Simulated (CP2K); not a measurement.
# doublet [CHF3]+: a chain of runs

Wanted: energy and forces (doublet [CHF3]+, UPBE0/DZVP-MOLOPT-PBE0-GTH), then energy and gradient (singlet CHF3, PBE0/DZVP-MOLOPT-PBE0-GTH), then energy and forces (doublet [CHF3]+, UPBE0/DZVP-MOLOPT-PBE0-GTH), then energy and forces (singlet CHF3, PBE0/DZVP-MOLOPT-PBE0-GTH), then energy and gradient (doublet [CHF3]+, UPBE0/DZVP-MOLOPT-PBE0-GTH), then energy and forces (singlet CHF3, PBE0/DZVP-MOLOPT-PBE0-GTH), then energy and gradient (doublet [CHF3]+, UPBE0/DZVP-MOLOPT-PBE0-GTH) of CHF3. The setting varied is the admm basis. 

The calculation is run with CP2K 2026.2.

1 further run of the same task is left out (set aside as unsound or not needed).

### 1 The structure to begin with

[CHF3]+ has 5 atoms, charge +1, and is taken as a doublet. As SMILES of the parent species, `FC(F)F`. The shape is that of a GFN2-xTB optimisation. That shape belongs to the parent species and isn't relaxed for this state.

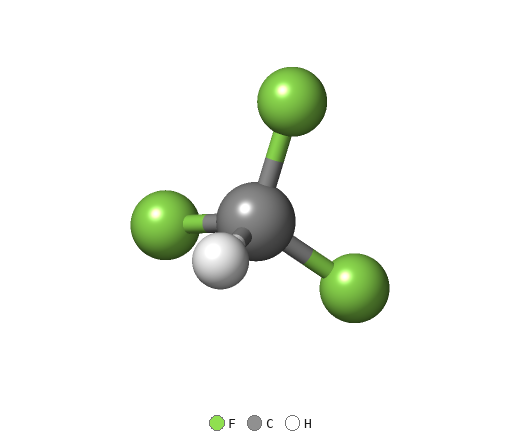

Viewed from a chosen angle; fluorine green, carbon grey, hydrogen white.

### 2 Energy and gradient at UPBE0/DZVP-MOLOPT-PBE0-GTH (core potential, admm exchange PBEX, admm type ADMM2) (run 1)

File molecule.xyz:

```xyz
5

F     -0.667670    -0.332390     1.075060
C      0.018950     0.054610     0.006800
F      1.042420    -0.774930    -0.157420
F     -0.771270    -0.038770    -1.056390
H      0.377570     1.091490     0.131950
```

File calc.inp:

```
&GLOBAL
   PROJECT calc
   RUN_TYPE ENERGY_FORCE
   PRINT_LEVEL MEDIUM
&END
&FORCE_EVAL
   METHOD Quickstep
   &DFT
      BASIS_SET_FILE_NAME BASIS_MOLOPT_UZH
      BASIS_SET_FILE_NAME BASIS_ADMM
      POTENTIAL_FILE_NAME POTENTIAL_UZH
      CHARGE 1
      MULTIPLICITY 2
      SPIN_POLARIZED T
      &QS
         METHOD GPW
         EPS_DEFAULT 1.0E-10
      &END
      # real-space grids
      &MGRID
         CUTOFF 400
         REL_CUTOFF 50
         NGRIDS 4
      &END
      # isolated system
      &POISSON
         PERIODIC NONE
         POISSON_SOLVER MULTIPOLE
      &END
      &SCF
         SCF_GUESS ATOMIC
         EPS_SCF 1.0E-06
         MAX_SCF 50
         &OT ON
            MINIMIZER DIIS
            PRECONDITIONER FULL_SINGLE_INVERSE
         &END
         &OUTER_SCF
            EPS_SCF 1.0E-06
            MAX_SCF 5
         &END
      &END
      &XC
         &XC_FUNCTIONAL
            &HYB_GGA_XC_PBEH
            &END
         &END
         # exact exchange
         &HF
            FRACTION 0.25
            &SCREENING
               EPS_SCHWARZ 1.0E-09
               SCREEN_ON_INITIAL_P F
            &END
            &INTERACTION_POTENTIAL
               POTENTIAL_TYPE COULOMB
            &END
            &MEMORY
               MAX_MEMORY 1750
            &END
         &END
      &END
      &AUXILIARY_DENSITY_MATRIX_METHOD
         ADMM_TYPE ADMM2
         EXCH_CORRECTION_FUNC PBEX
      &END
      &PRINT
         &MOMENTS
            PERIODIC F
            REFERENCE COM
            MAX_MOMENT 1
         &END
         &MO_CUBES
            NLUMO 1
            NHOMO -1
            WRITE_CUBE F
         &END
         &HIRSHFELD OFF
         &END
      &END
   &END
   &SUBSYS
      # vacuum box
      &CELL
         ABC [angstrom] 8.8 8.9 9.1
         PERIODIC NONE
      &END
      &TOPOLOGY
         COORD_FILE_NAME molecule.xyz
         COORD_FILE_FORMAT XYZ
         &CENTER_COORDINATES
         &END
      &END
      &KIND F
         BASIS_SET ORB DZVP-MOLOPT-PBE0-GTH-q7
         BASIS_SET AUX_FIT cFIT3
         POTENTIAL GTH-PBE0-q7
      &END
      &KIND C
         BASIS_SET ORB DZVP-MOLOPT-PBE0-GTH-q4
         BASIS_SET AUX_FIT cFIT3
         POTENTIAL GTH-PBE0-q4
      &END
      &KIND H
         BASIS_SET ORB DZVP-MOLOPT-PBE0-GTH-q1
         BASIS_SET AUX_FIT cFIT3
         POTENTIAL GTH-PBE0-q1
      &END
   &END
   # extra output
   &PRINT
      &FORCES ON
      &END
   &END
&END
```

On the command line:

```sh
$ OMP_NUM_THREADS=2 cp2k.psmp -i calc.inp -o calc.out
```

Standard output:

```text
CP2K| version string:                                       CP2K version 2026.2
[...]
 GLOBAL| Method name                                                        CP2K
[...]
 GLOBAL| Run type                                                   ENERGY_FORCE
[...]
 DFT| Spin unrestricted (spin-polarized) Kohn-Sham calculation               UKS
 DFT| Multiplicity                                                             2
[...]
 DFT| Charge                                                                   1
[...]
 FUNCTIONAL| HYB_GGA_XC_PBEH:
[...]
 QS| Method:                                                                 GPW
[...]
 QS| Density cutoff [a.u.]:                                                200.0
[...]
 QS| Relative density cutoff [a.u.]:                                        25.0
[...]
                             - Atoms:                                          5
[...]
                             - Spherical basis functions:                     57
[...]
 Number of electrons:                                                         13
[...]
     1 OT DIIS     0.80E-01    2.8     0.09940800       -76.1722546128 -7.62E+01
[...]
    15 OT DIIS     0.80E-01    2.4     0.00000090       -78.3817490202 -7.63E-10
  *** SCF run converged in    15 steps ***
[...]
  Overlap energy of the core charge distribution:               0.00000025302055
  Self energy of the core charge distribution:               -211.46048229506133
  Core Hamiltonian energy:                                     58.66832577879200
  Hartree energy:                                              89.97613147285838
  Exchange-correlation energy:                                -11.97596798235423
  Hartree-Fock Exchange energy:                                -3.58975624741956
  Total energy:                                               -78.38174902016418
[...]
                     Mulliken Population Analysis
 #  Atom  Element  Kind  Atomic population (alpha,beta) Net charge  Spin moment
       1     F        1         3.595415     3.354579     0.050006     0.240836
       2     C        2         1.661348     1.659315     0.679337     0.002034
       3     F        1         3.595315     3.355182     0.049504     0.240133
       4     F        1         3.595943     3.353175     0.050881     0.242768
       5     H        3         0.551979     0.277749     0.170272     0.274230
 # Total charge and spin       13.000000    12.000000     1.000000     1.000000
[...]
  Dipole moment [Debye]
    X=  0.9316870E+00 Y=  0.2707258E+01 Z=  0.3234890E+00  Total=      2.8813077
[...]
 HOMO - LUMO gap [eV] :    3.239129
[...]
 ENERGY| Total FORCE_EVAL ( QS ) energy [hartree]            -78.381749020476875
 FORCES| Atomic forces [hartree/bohr]
 FORCES|   Atom     x               y               z               |f|
 FORCES|      1  2.26673477E-03  2.85146421E-02  4.44673892E-03   2.89481673E-02
 FORCES|      2 -4.39213824E-02 -1.27054952E-01 -1.53289622E-02   1.35303458E-01
 FORCES|      3  1.33597733E-02  3.16141265E-02  6.87018532E-03   3.50019426E-02
 FORCES|      4  9.27495384E-03  3.36886970E-02  2.56932309E-04   3.49430836E-02
 FORCES|      5  1.33183508E-02  3.86971343E-02  4.65870559E-03   4.11892001E-02
 FORCES| Sum    -5.70156966E-03  5.45964751E-03  9.03599982E-04
 FORCES| Total atomic force                                       7.94557364E-03
[...]
```

Wall time 2.7 min (2 threads of Arm Neoverse V1, shared host); peak memory 1.1 GiB.

### 3 Singlet neutral CHF3: energy and forces at PBE0/DZVP-MOLOPT-PBE0-GTH (core potential, admm exchange PBEX, admm type ADMM2) (run 2)

molecule.xyz is that of step 2.

File molecule.inp:

```
&GLOBAL
  PROJECT molecule
  RUN_TYPE ENERGY_FORCE
  PRINT_LEVEL MEDIUM
&END GLOBAL

&FORCE_EVAL
  METHOD QS
  &DFT
    BASIS_SET_FILE_NAME BASIS_MOLOPT_UZH
    BASIS_SET_FILE_NAME BASIS_ADMM
    POTENTIAL_FILE_NAME POTENTIAL_UZH
    CHARGE 0
    MULTIPLICITY 1
    # Quickstep
    &QS
      METHOD GPW
      EPS_DEFAULT 1.0E-10
    &END QS
    &MGRID
      CUTOFF 400
      REL_CUTOFF 50
      NGRIDS 4
    &END MGRID
    &POISSON
      PERIODIC NONE
      POISSON_SOLVER MULTIPOLE
    &END POISSON
    # SCF settings
    &SCF
      SCF_GUESS ATOMIC
      EPS_SCF 1.0E-06
      MAX_SCF 50
      &OT ON
        MINIMIZER DIIS
        PRECONDITIONER FULL_ALL
      &END OT
      &OUTER_SCF
        EPS_SCF 1.0E-06
        MAX_SCF 5
      &END OUTER_SCF
    &END SCF
    &XC
      &XC_FUNCTIONAL
        &HYB_GGA_XC_PBEH
        &END HYB_GGA_XC_PBEH
      &END XC_FUNCTIONAL
      # exact exchange
      &HF
        FRACTION 0.25
        &SCREENING
          EPS_SCHWARZ 1.0E-09
          SCREEN_ON_INITIAL_P F
        &END SCREENING
        &INTERACTION_POTENTIAL
          POTENTIAL_TYPE COULOMB
        &END INTERACTION_POTENTIAL
        &MEMORY
          MAX_MEMORY 1750
        &END MEMORY
      &END HF
    &END XC
    &AUXILIARY_DENSITY_MATRIX_METHOD
      ADMM_TYPE ADMM2
      EXCH_CORRECTION_FUNC PBEX
    &END AUXILIARY_DENSITY_MATRIX_METHOD
    # extra output
    &PRINT
      &MOMENTS
        PERIODIC F
        REFERENCE COM
        MAX_MOMENT 1
      &END MOMENTS
      &MO_CUBES
        NLUMO 1
        NHOMO -1
        WRITE_CUBE F
      &END MO_CUBES
      &HIRSHFELD OFF
      &END HIRSHFELD
    &END PRINT
  &END DFT
  # structure
  &SUBSYS
    # vacuum box
    &CELL
      ABC [angstrom] 8.8 8.9 9.1
      PERIODIC NONE
    &END CELL
    &TOPOLOGY
      COORD_FILE_NAME molecule.xyz
      COORD_FILE_FORMAT XYZ
      &CENTER_COORDINATES
      &END CENTER_COORDINATES
    &END TOPOLOGY
    &KIND F
      BASIS_SET ORB DZVP-MOLOPT-PBE0-GTH-q7
      BASIS_SET AUX_FIT FIT3
      POTENTIAL GTH-PBE0-q7
    &END KIND
    &KIND C
      BASIS_SET ORB DZVP-MOLOPT-PBE0-GTH-q4
      BASIS_SET AUX_FIT FIT3
      POTENTIAL GTH-PBE0-q4
    &END KIND
    &KIND H
      BASIS_SET ORB DZVP-MOLOPT-PBE0-GTH-q1
      BASIS_SET AUX_FIT FIT3
      POTENTIAL GTH-PBE0-q1
    &END KIND
  &END SUBSYS
  &PRINT
    &FORCES ON
    &END FORCES
  &END PRINT
&END FORCE_EVAL
```

On the command line:

```sh
$ OMP_NUM_THREADS=2 cp2k.psmp -i molecule.inp > molecule.out 2>&1
```

Standard output, shortened:

```text
CP2K| version string:                                       CP2K version 2026.2
[...]
 GLOBAL| Method name                                                        CP2K
[...]
 GLOBAL| Run type                                                   ENERGY_FORCE
[...]
 DFT| Spin restricted Kohn-Sham (RKS) calculation                            RKS
 DFT| Multiplicity                                                             1
[...]
 DFT| Charge                                                                   0
[...]
 FUNCTIONAL| HYB_GGA_XC_PBEH:
[...]
 QS| Method:                                                                 GPW
[...]
 QS| Density cutoff [a.u.]:                                                200.0
[...]
 QS| Relative density cutoff [a.u.]:                                        25.0
[...]
                             - Atoms:                                          5
[...]
                             - Spherical basis functions:                     57
[...]
 Number of electrons:                                                         26
[...]
     1 OT DIIS     0.15E+00    1.7     0.21171155       -76.6739566836 -7.67E+01
[...]
    23 OT DIIS     0.15E+00    1.4     0.00000093       -78.9148681637 -6.33E-11
  *** SCF run converged in    23 steps ***
[...]
  Overlap energy of the core charge distribution:               0.00000025302055
  Self energy of the core charge distribution:               -211.46048229506133
  Core Hamiltonian energy:                                     59.49172779083864
  Hartree energy:                                              89.11940657008354
  Exchange-correlation energy:                                -12.33888861877030
  Hartree-Fock Exchange energy:                                -3.72663186379802
  Total energy:                                               -78.91486816368692
[...]
                     Mulliken Population Analysis
 #  Atom  Element  Kind  Atomic population                           Net charge
       1     F        1          7.188103                             -0.188103
       2     C        2          3.440589                              0.559411
       3     F        1          7.188144                             -0.188144
[...]
  Dipole moment [Debye]
    X=  0.5234476E+00 Y=  0.1509377E+01 Z=  0.1839068E+00  Total=      1.6081160
[...]
 HOMO - LUMO gap [eV] :   14.842247
[...]
 ENERGY| Total FORCE_EVAL ( QS ) energy [hartree]            -78.914868163706871
[...]
```

Run time: 36 s. Hardware: 2 threads of Arm Neoverse V1, shared host; peak memory 0.87 GiB.

Runs 3 to 5 aren't shown in full; the table further down has their settings and results.

(Continued in part 2 of 2.)
